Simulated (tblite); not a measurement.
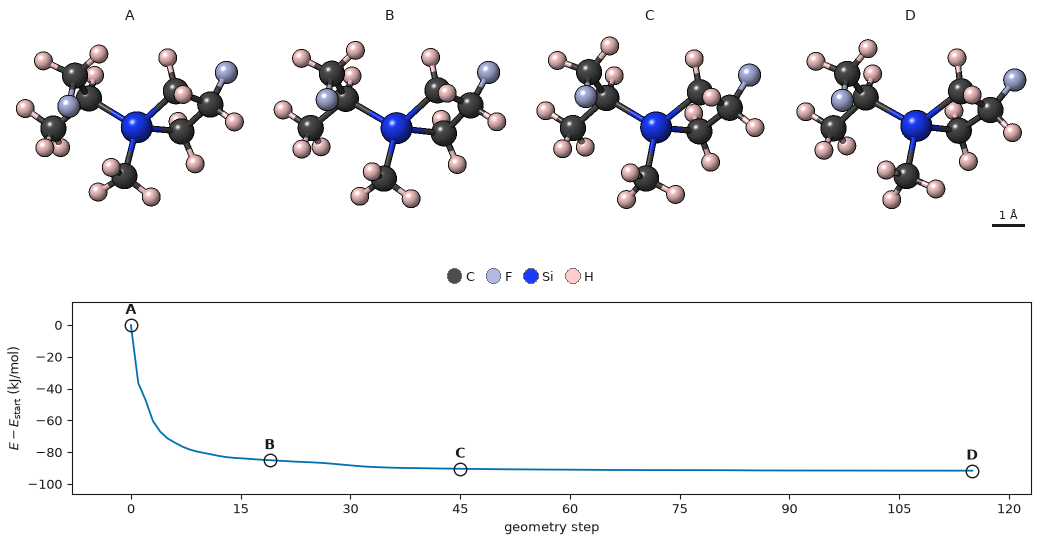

Frames of a relaxation of C7H14F2Si, marked on the history of the run. Style: ball-and-stick. Shown face on.

Computed with GFN2-xTB geometry optimisation, gas phase (tblite). 

### What happens along the run?

After 115 geometry steps the energy has fallen by 91.6 kJ/mol. The atom that moves furthest after the best rigid fit is an H atom (0.61 Å). By element the largest moves are H 0.61 Å, F 0.37 Å, C 0.26 Å, Si 0.10 Å. Near-neighbour distances that change, for instance: C–Si 1.818 → 1.918 Å, C–Si 1.863 → 1.918 Å, C–Si 1.846 → 1.899 Å, C–H 1.125 → 1.086 Å. Among the angles between lasting bonds that change: H–C–H 117.1° → 108.1°, Si–C–H 111.6° → 119.9°, C–C–H 105.9° → 113.7°. Among other motions, torsion angles change about C–Si by about 25°. The run took 3.5 s on 1 thread of Intel(R) Xeon(R) Processor @ 2.70GHz (shared host). From step 0 to 19: an F atom moves most (0.28 Å), energy −85.0 kJ/mol. From step 19 to 45: H atoms move most (0.32 Å), energy −5.38 kJ/mol. From step 45 to 115: an H atom moves most (0.27 Å), energy −1.20 kJ/mol.

```csv
step,"E − E(0), kJ/mol"
0,0.00
1,-36.44
2,-47.16
3,-60.25
4,-67.03
5,-71.28
6,-73.93
7,-76.37
8,-78.25
9,-79.52
10,-80.43
16,-84.10
21,-85.51
27,-87.02
32,-89.00
38,-89.91
43,-90.26
49,-90.60
54,-90.79
60,-90.96
65,-91.12
71,-91.21
76,-91.24
82,-91.31
87,-91.44
93,-91.48
98,-91.51
104,-91.54
109,-91.56
115,-91.58
```
